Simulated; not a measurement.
**Run report: Be2C3, single-point calculation**

Be2C3 (R-3m, 5 atoms in the cell), computed with DFT PBE, scalar-relativistic, plane waves, PAW, spin-polarised.

The structure was made by swapping elements on the sites of another compound; it need not be a known phase. It belongs to a series of runs on one base structure; here: tetradymite type (R-3m, No. 166). Figures and captions count atoms from 1; the log counts them from 0 in places.

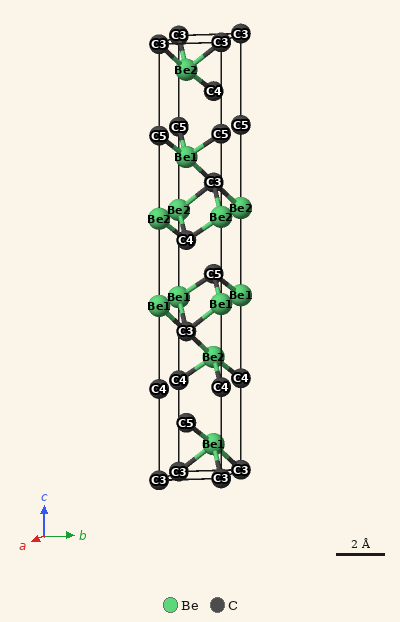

*The structure as given in the input (ball-and-stick view of the cell 3 times as large as that of the calculation, set on its symmetry axes, seen slightly off an axis; atoms are numbered from 1 in the order of the input).*

Near neighbours in the crystal (not all of them lie inside the picture): Be has 6 C at 1.87 to 1.98 Å; C has 6 Be at 1.98 Å; C has 3 Be at 1.87 Å.

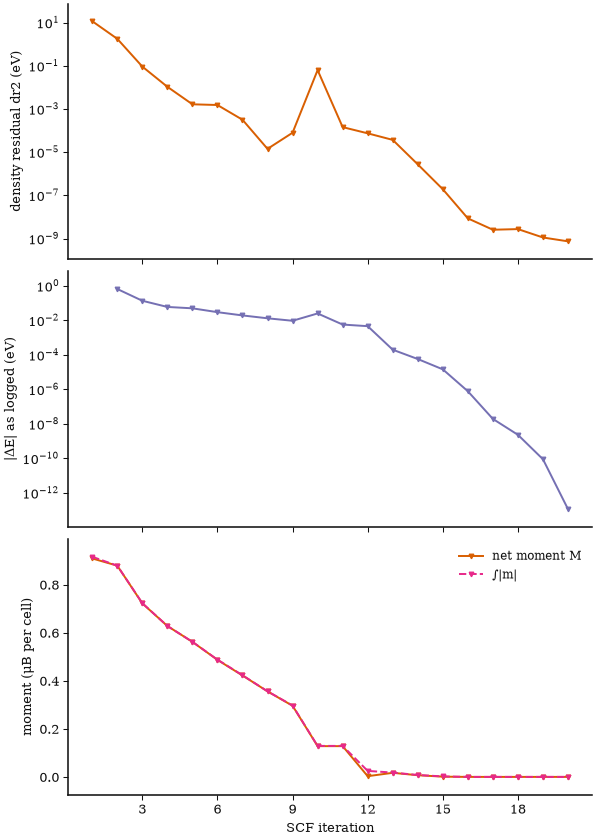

*Convergence of the self-consistent field: density residual dr2, size of the energy change and magnetic moment against the SCF iteration.*

The residual falls unevenly and jumps up by a factor of two or more 2 times on the way down. The net moment goes from 0.9 to 0.0 μB per cell, and ∫|m| falls to zero.

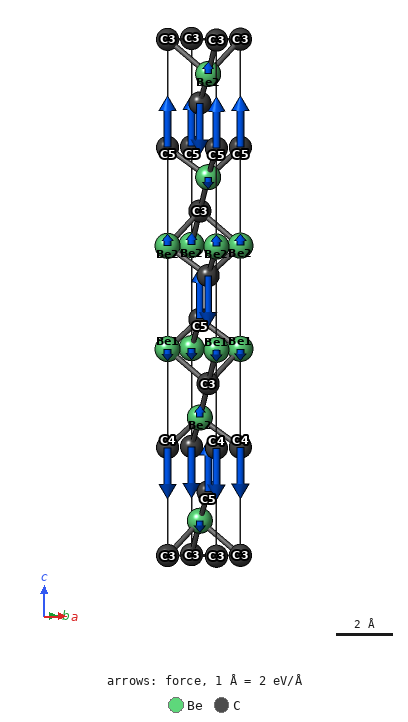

*Forces on the atoms as blue arrows (ball-and-stick view of the cell 3 times as large as that of the calculation, set on its symmetry axes, seen at an oblique angle; atoms are numbered from 1 in the order of the input).*

The largest act on C4, C5 (3.77 eV/Å). The geometry is not a stationary point of this energy.

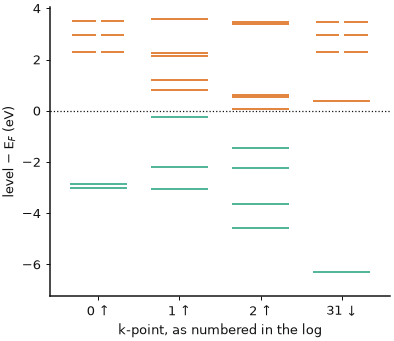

*Kohn–Sham levels near the Fermi level (dotted) at the few k-points that the log prints; levels within 0.02 eV of each other stand side by side.*

The system is metallic on the full mesh.

These pictures come from the run below.

### Input
```yaml
crystal:
  lattice:
    - [1.3374099372, 0.7721539873, 6.1995734678]
    - [-1.3374099372, 0.7721539873, 6.1995734678]
    - [0.0, -1.5443079745, 6.1995734678]
  atoms:
    - { symbol: Be, position: [0.4, 0.4, 0.4] }
    - { symbol: Be, position: [0.6, 0.6, 0.6] }
    - { symbol: C, position: [0.0, 0.0, 0.0], spin: 1.0 }
    - { symbol: C, position: [0.2095, 0.2095, 0.2095], spin: 1.0 }
    - { symbol: C, position: [0.7905, 0.7905, 0.7905], spin: 1.0 }
basis:
  ecutwfc: 420
kpoints:
  mp_grid: { grid: [6, 6, 6] }
hamiltonian:
  xc: pbe
scf:
  occupations: { method: gaussian, width: 0.1 }
  lower_state_search: "off"
output:
  forces: true
  stress: true
  eigenvalues: true
  populations: true
magnetization:
  spin_polarized: true
```

Launch command:
```bash
dft run input.yaml --threads 1 --pin off --max-ram 2560MiB --backend cpu --events-out ev --progress --plain --runs-dir out
```

### The program's output
```
basis.fft_grid_basis auto: the FFT boxes are laid along the combinations [[1, 0, -1], [0, 1, -1], [0, 0, 1]] of the cell's own vectors, 2.675, 2.675 and 6.389 Å long. The dense box has 18×18×45 points. Along the cell's own vectors, as sized, it would have 45×45×45, 6.25 times as many. Of the 12 symmetry operations that the crystal satisfies within crystal.symmetry.tolerance (time reversal apart; of a slab, those that keep its plane) the dense box along the cell's own vectors carries 12, and the one as laid loses 8 of those. basis.fft_grid_basis: typed keeps the cell's own vectors: state it where this run's energies or levels are differenced outside the engine with another run's, or held beside a run that keeps those vectors.
Engine: dft, aarch64-unknown-linux-gnu
Pseudopotentials: kind: paw
Pseudopotential: Be, paw, valence charge 2, recommended cutoff 420 eV (normal), Be.paw
Pseudopotential: C, paw, valence charge 4, recommended cutoff 420 eV (normal), C.paw
Functional definition: PBE
  parameter kappa = 0.804
  parameter beta = 0.06672455060314922
  exchange = pbe_x(kappa = kappa, mu = beta*pi^2/3)
  correlation = pbe_c(beta = beta)
Crystal: 5 atoms, lattice volume = 38.413 Å³
Basis set: ecut = 420 eV, 771 PW (Γ), FFT grids on a1−a3, a2−a3, a3, exchange–correlation on 36×36×90 points (8 copies of the dense FFT grid, shifted against one another)
Bands: 15, of which v1, the nominal top of the filled ones, is band 8 counted from 1 (7 counted from 0)
Symmetry: 12 space group operations
Space group: R-3m (ITA 166), of the structure as read, at distance tolerance 3.4e-5 Å
Magnetic group: BNS 166.97 (UNI 1327), of the structure as read, at distance tolerance 3.4e-5 Å
k-points: 32 of 216
Non-local potential: Be, projectors of the file, l = 0: 2, l = 1: 2, l = 2: 1
Non-local potential: C, projectors of the file, l = 0: 2, l = 1: 2, l = 2: 1
PAW form: soft (Blöchl's): semilocal exchange-correlation on the pseudo side does not see the compensation charge
PAW one-centre angular grid: Be, 110 points (default); XC on 64 Gauss nodes
PAW one-centre angular grid: C, 110 points (default); XC on 64 Gauss nodes
Initial density: superposition of atomic densities (chi_scale 0.1, normalization cell, long waves kept (reshape's long-wave potential 0.25 eV rms))
Starting moments: Σ|m| = 3 μB on 3 of 5 sites
Initial wavefunctions: pseudopotential atomic-orbital guess
Functional: x = pbe(κ = 0.804, μ = 0.2195149727645171), c = pbe(β = 0.06672455060314922)
SCF iter   1: F=—  HF=-929.179622 eV  |F-HF|=—  |Δ(HF+E_count)|=         —  Δρ=5.95e-2 (↑5.95e-2 ↓5.71e-2)  dr2=1.15e1  dr2_m=4.72e-1  M=0.909 μB ∫|m|=0.916 μB  β_m=0.30  ethr=3.10e-3  ⟨swp⟩=5.5  Hψ=5381  notcnv=0
preconditioner: auto → none  [metal: Δε(μ)=0.063 eV  Ē_g=11.752 eV  σ=0.100 eV  W_gap=0.34  n_scr=4 (ndim 8)  ℏωp=24.0 eV  f_vac=0.000  D(μ)=1.39/eV (n_scr^D=4)  sad-step TF]
SCF iter   2: F=—  HF=-928.525619 eV  |F-HF|=—  |Δ(HF+E_count)|=   6.54e-1  Δρ=3.35e-2 (↑3.35e-2 ↓3.25e-2)  dr2=1.76e0  dr2_m=2.46e-1  M=0.879 μB ∫|m|=0.879 μB  β_m=0.30  ethr=3.10e-3  ⟨swp⟩=2.0  Hψ=1776  notcnv=0  defer=146
SCF iter   3: F=—  HF=-928.389215 eV  |F-HF|=—  |Δ(HF+E_count)|=   1.36e-1  Δρ=2.39e-2 (↑2.20e-2 ↓2.39e-2)  dr2=9.13e-2  dr2_m=1.62e-1  M=0.722 μB ∫|m|=0.723 μB  β_m=0.30  ethr=3.10e-3  ⟨swp⟩=2.2  Hψ=1410  notcnv=0  defer=146
SCF iter   4: F=—  HF=-928.448850 eV  |F-HF|=—  |Δ(HF+E_count)|=   5.96e-2  Δρ=1.82e-2 (↑1.66e-2 ↓1.82e-2)  dr2=1.06e-2  dr2_m=1.03e-1  M=0.628 μB ∫|m|=0.628 μB  β_m=0.30  ethr=5.71e-4  ⟨swp⟩=2.7  Hψ=1711  notcnv=0  defer=147
SCF iter   5: F=—  HF=-928.498467 eV  |F-HF|=—  |Δ(HF+E_count)|=   4.96e-2  Δρ=1.36e-2 (↑1.36e-2 ↓1.34e-2)  dr2=1.64e-3  dr2_m=6.40e-2  M=0.562 μB ∫|m|=0.562 μB  β_m=0.30  ethr=6.60e-5  ⟨swp⟩=2.0  Hψ=1329  notcnv=0  defer=147
SCF iter   6: F=—  HF=-928.528175 eV  |F-HF|=—  |Δ(HF+E_count)|=   2.97e-2  Δρ=1.12e-2 (↑1.12e-2 ↓1.09e-2)  dr2=1.52e-3  dr2_m=4.30e-2  M=0.487 μB ∫|m|=0.488 μB  β_m=0.30  ethr=1.02e-5  ⟨swp⟩=2.0  Hψ=1310  notcnv=0  defer=147
SCF iter   7: F=—  HF=-928.547370 eV  |F-HF|=—  |Δ(HF+E_count)|=   1.92e-2  Δρ=9.18e-3 (↑9.18e-3 ↓9.13e-3)  dr2=3.16e-4  dr2_m=2.95e-2  M=0.422 μB ∫|m|=0.423 μB  β_m=0.30  ethr=9.48e-6  ⟨swp⟩=2.4  Hψ=1274  notcnv=0  defer=147
SCF iter   8: F=—  HF=-928.560480 eV  |F-HF|=—  |Δ(HF+E_count)|=   1.31e-2  Δρ=7.80e-3 (↑7.79e-3 ↓7.80e-3)  dr2=1.42e-5  dr2_m=2.14e-2  M=0.356 μB ∫|m|=0.356 μB  β_m=0.30  ethr=1.97e-6  ⟨swp⟩=2.0  Hψ=1327  notcnv=0  defer=146
Mixer restart at iter 8: flushing history
spin-set hold released at iteration 8 (site moments contracting): the magnetisation degrees of freedom join the quasi-Newton model from the next iteration; the mixer history was flushed
SCF iter   9: F=—  HF=-928.569889 eV  |F-HF|=—  |Δ(HF+E_count)|=   9.41e-3  Δρ=6.73e-3 (↑6.73e-3 ↓6.70e-3)  dr2=7.92e-5  dr2_m=1.59e-2  M=0.296 μB ∫|m|=0.297 μB  β_m=0.37  ethr=8.89e-8  ⟨swp⟩=3.2  Hψ=1807  notcnv=0  defer=146
SCF iter  10: F=—  HF=-928.594857 eV  |F-HF|=—  |Δ(HF+E_count)|=   2.50e-2  Δρ=4.22e-3 (↑3.93e-3 ↓4.22e-3)  dr2=6.28e-2  dr2_m=2.57e-3  M=0.128 μB ∫|m|=0.129 μB  β_m=0.19  ethr=8.89e-8  ⟨swp⟩=3.0  Hψ=1809  notcnv=0  defer=146  recentre
SCF iter  11: F=—  HF=-928.589177 eV  |F-HF|=—  |Δ(HF+E_count)|=   5.68e-3  Δρ=3.18e-3 (↑3.18e-3 ↓3.10e-3)  dr2=1.44e-4  dr2_m=3.46e-3  M=0.128 μB ∫|m|=0.129 μB  β_m=0.44  ethr=8.89e-8  ⟨swp⟩=3.0  Hψ=1731  notcnv=0  defer=145
SCF iter  12: F=—  HF=-928.593754 eV  |F-HF|=—  |Δ(HF+E_count)|=   4.58e-3  Δρ=7.32e-4 (↑5.81e-4 ↓7.32e-4)  dr2=7.43e-5  dr2_m=1.49e-4  M=0.003 μB ∫|m|=0.025 μB  β_m=0.72  ethr=8.89e-8  ⟨swp⟩=3.1  Hψ=1911  notcnv=0  defer=144
SCF iter  13: F=—  HF=-928.593952 eV  |F-HF|=—  |Δ(HF+E_count)|=   1.98e-4  Δρ=4.39e-4 (↑4.39e-4 ↓2.88e-4)  dr2=3.69e-5  dr2_m=4.42e-5  M=0.017 μB ∫|m|=0.018 μB  β_m=0.76  ethr=8.89e-8  ⟨swp⟩=2.0  Hψ=1324  notcnv=0  defer=144
SCF iter  14: F=—  HF=-928.594009 eV  |F-HF|=—  |Δ(HF+E_count)|=   5.71e-5  Δρ=1.59e-4 (↑1.59e-4 ↓1.53e-4)  dr2=2.72e-6  dr2_m=8.39e-6  M=0.007 μB ∫|m|=0.008 μB  β_m=0.84  ethr=8.89e-8  ⟨swp⟩=2.0  Hψ=1313  notcnv=0  defer=144
SCF iter  15: F=—  HF=-928.594024 eV  |F-HF|=—  |Δ(HF+E_count)|=   1.44e-5  Δρ=3.89e-5 (↑3.18e-5 ↓3.89e-5)  dr2=1.92e-7  dr2_m=4.26e-7  M=0.001 μB ∫|m|=0.002 μB  β_m=0.92  ethr=1.70e-8  ⟨swp⟩=2.0  Hψ=1302  notcnv=0  defer=145
iter 16 did not close the SCF: its close was put off for a magnetic moment that had not settled (scf_convergence_deferred on its scf_iter line)
SCF iter  16: F=-928.594024 eV  HF=-928.594024 eV  |F-HF|=8.28e-9  |Δ(HF+E_count)|=   7.75e-7  Δρ=8.31e-6 (↑8.31e-6 ↓6.41e-6)  dr2=8.59e-9  dr2_m=1.77e-8  M=-0.000 μB ∫|m|=0.000 μB  β_m=0.89  ethr=6.25e-10  ⟨swp⟩=9.2  Hψ=4837  notcnv=0
iter 17 did not close the SCF: its close was put off for a magnetic moment that had not settled (scf_convergence_deferred on its scf_iter line)
SCF iter  17: F=-928.594024 eV  HF=-928.594024 eV  |F-HF|=5.23e-10  |Δ(HF+E_count)|=   1.93e-8  Δρ=2.38e-6 (↑2.37e-6 ↓2.38e-6)  dr2=2.56e-9  dr2_m=1.68e-9  M=-0.000 μB ∫|m|=0.000 μB  β_m=0.89  ethr=5.37e-11  ⟨swp⟩=1.0  Hψ=2520  notcnv=0
iter 18 did not close the SCF: its close was put off for a magnetic moment that had not settled (scf_convergence_deferred on its scf_iter line)
SCF iter  18: F=-928.594024 eV  HF=-928.594024 eV  |F-HF|=2.25e-9  |Δ(HF+E_count)|=   2.31e-9  Δρ=1.15e-6 (↑1.07e-6 ↓1.15e-6)  dr2=2.74e-9  dr2_m=1.93e-10  M=-0.000 μB ∫|m|=0.000 μB  β_m=0.80  ethr=1.60e-11  ⟨swp⟩=1.0  Hψ=2495  notcnv=0
iter 19 did not close the SCF: its close was put off for a magnetic moment that had not settled (scf_convergence_deferred on its scf_iter line)
SCF iter  19: F=-928.594024 eV  HF=-928.594024 eV  |F-HF|=1.03e-9  |Δ(HF+E_count)|=  8.86e-11  Δρ=4.87e-7 (↑4.48e-7 ↓4.87e-7)  dr2=1.12e-9  dr2_m=2.90e-11  M=-0.000 μB ∫|m|=0.000 μB  β_m=0.73  ethr=1.60e-11  ⟨swp⟩=1.0  Hψ=2337  notcnv=0
SCF iter  20: F=-928.594024 eV  HF=-928.594024 eV  |F-HF|=6.89e-10  |Δ(HF+E_count)|=  1.14e-13  Δρ=3.90e-7 (↑3.90e-7 ↓3.22e-7)  dr2=7.43e-10  dr2_m=1.11e-11  M=-0.000 μB ∫|m|=0.000 μB  ethr=7.03e-12  ⟨swp⟩=1.0  Hψ=2048  notcnv=0
WARN: the starting moments were not kept: the SCF closed with an absolute magnetisation of 3.8e-6 μB, where they sum to 3 μB in size (3 sites). That is at most 0.1 of that sum. Measured as dr2_m measures the in/out step, that magnetisation stands 2.9e-12 eV from none, at or under the dr2_threshold of 1.0e-7 eV: it is no larger than a step whose dr2_m would equal this threshold. The system may hold no moment; this SCF shows only that its start led to no more than that. To try another start: raise the starting moments (crystal.atoms[].spin, magnetization.per_species, magnetization.initial_magnetization, or on a non-collinear deck that types none of these the spinor_matrix: blocks that start its atoms; where the total moment is fixed, keep their sum and leave initial_magnetization as it is; typed ones take the place of any that the run laid by itself, positive ones on a crystal's lanthanoids without a Hubbard term where scf.initial_density.shell_occupations: [] is typed) or, if the notice of its spin-set hold's release reads "site moments contracting" or "site moments show no strong build", lengthen the hold (scf.mixing.spin_hold: { on: { confirm: 4 } }). Each may lead to a state that holds a moment. A second SCF, from the converged charge density, with the starting moments and any scf.initial_density.shell_occupations laid on it anew, would have followed, and was not run: the deck does not ask for one (magnetization.retry_lost_moments is false, the default). To let it run, set magnetization.retry_lost_moments: true and run the deck again, where that key's refused combinations let it; where memory then withholds it, that run's warning says so.
SCF 1 converged in 20 iterations: F = -928.594024 eV  dr2 = 7.43e-10
  greatest PAW one-centre occupation: 0.710 electrons in one spin orbital (limit 2), on the C atom at site 4 (counted from 0), in its partial waves of l = 0
SCF converged after 20 iterations
Magnetization: -0.0000 μB (8.0000 up, 8.0000 down)
Absolute magnetization: 0.0000 μB (∫|ρ↑−ρ↓|, with the PAW one-centre terms)
Spin contamination: 0.0000 ħ² per cell (⟨S²⟩ above its minimum at these occupations)
Per-site moments (μB) at R_I (Å): [(-9.234488496085402e-8, 0.7734059793160049), (-9.234488497991169e-8, 0.7734059793160049), (-6.033628237125877e-8, 0.8169453482521354), (8.623112291653512e-8, 0.7734059793160049), (8.623112290011172e-8, 0.7734059793160049)]
Free energy (F): -928.594024 eV
Harris-Foulkes:  -928.594024 eV  (|F-HF|=6.89e-10)
Internal energy: -928.583181 eV  (E = F + TS)
E sigma→0 (E₀):  -928.588603 eV
Entropy (-TS):   -0.010843 eV (-2.169 meV/atom)
Fermi energy:    7.792851 eV
--- Per-component energies (eV) ---
  E_band       = 33.469874
  E_kinetic    = 283.376660
  E_local      = -192.313405  (includes V_loc(G=0)·N_el)
  E_nonlocal   = 92.402230
  E_hartree    = 39.989683
  E_xc         = -177.612185
  E_vxc        = -212.243175  (∫ρ·V_xc dr)
  E_paw        = -412.814948  (= ΣΔE_a)
  E_vpaw       = -17.731870  (= ΣTr[D̂ρ^β])
  E_aug_tail   = 0.000010  (compensation charges beyond the density's cutoff)
  E_ewald      = -561.611227
  E_smearing   = -0.010843  (= −TS)
  E_closure    = 0.000000  (closes the sum)
  Σ components = -928.594024   (vs F -928.594024, Δ=0.00e0)
--- Forces (eV/Å), atoms counted from 1 ---
  atom   1  Be    -0.00000000    -0.00000000    -0.87462937
  atom   2  Be     0.00000000     0.00000000     0.87462937
  atom   3  C      0.00000000    -0.00000000     0.00000000
  atom   4  C     -0.00000000    -0.00000000    -3.77163509
  atom   5  C      0.00000000     0.00000000     3.77163509
  max |Σ_I F_I| component: 4.44e-16 eV/Å
--- Stress (GPa, compression-positive) ---
       -6.594488      -0.000000      -0.000000
       -0.000000      -6.594488      -0.000000
       -0.000000      -0.000000     -18.777828
  P = ⅓ Tr σ = -10.6556 GPa (-106.556 kbar)
--- Band table (eV; the first three rows and the last of 64) ---
  k-point 0 ↑: bands = ["-7.2202", "-4.7845", "-3.6592", "4.7606", "4.9370", "10.0777", "10.0777", "10.7479", "10.7479", "11.2936", "11.2936", "13.2286", "18.9691", "18.9691", "19.9516"]
  k-point 1 ↑: bands = ["-6.6244", "-4.2512", "-3.0626", "4.7536", "5.5938", "7.5431", "8.5988", "9.0136", "9.9164", "10.0480", "11.3759", "12.7745", "18.2821", "20.2117", "20.2575"]
  k-point 2 ↑: bands = ["-4.9009", "-2.6782", "-1.5387", "3.2079", "4.1396", "5.5601", "6.3460", "7.8575", "8.3146", "8.3992", "11.1762", "11.2767", "16.5459", "18.9266", "19.5908"]
  k-point 31 ↓: bands = ["-6.7005", "-6.2304", "-1.7837", "1.4813", "8.1847", "10.0840", "10.0840", "10.7667", "10.7667", "11.2507", "11.2507", "12.2186", "19.5170", "19.5170", "19.6125"]
--- Löwdin populations: 5 sites ---
  site symbol       q [e]    m [muB]
     0     Be      0.4686    -0.0000
     1     Be      0.4686    -0.0000
     2      C      5.2426    -0.0000
     3      C      4.6719    -0.0000
     4      C      4.6719    -0.0000
  spilling = 0.029780 (of n_electrons = 16.000000)
```

### File populations.tsv
```
# site	symbol	l	j	q_up	q_dn
# orbitals = lowdin
# n_electrons = 16.000000
# spilling = 0.029780
0	Be	0_2S	-	0.234294	0.234294
1	Be	0_2S	-	0.234294	0.234294
2	C	0_2S	-	0.857067	0.857067
2	C	1_2P	-	1.764210	1.764210
3	C	0_2S	-	0.841175	0.841175
3	C	1_2P	-	1.494773	1.494773
4	C	0_2S	-	0.841175	0.841175
4	C	1_2P	-	1.494773	1.494773
```

### Results in brief

| quantity | value |
| --- | --- |
| outcome | converged |
| space group (tolerance 0.01 Å) | R-3m (166) |
| electrons treated | 16 |
| free energy | −928.5940 eV |
| Fermi energy | 7.793 eV |
| gap on the k-point mesh | none (metallic) |
| net moment of the cell | 0.00 μB |
| integrated absolute moment | 0.00 μB |
| pressure | −10.66 GPa |
| largest force (length of the vector) | 3.772 eV/Å |
| hardware | 1 thread of Arm Neoverse V1, 24 GiB of memory available, shared host |
| wall time | 6.4 s |
| peak memory | 0.28 GiB |

The program warns: some starting moments were not kept.
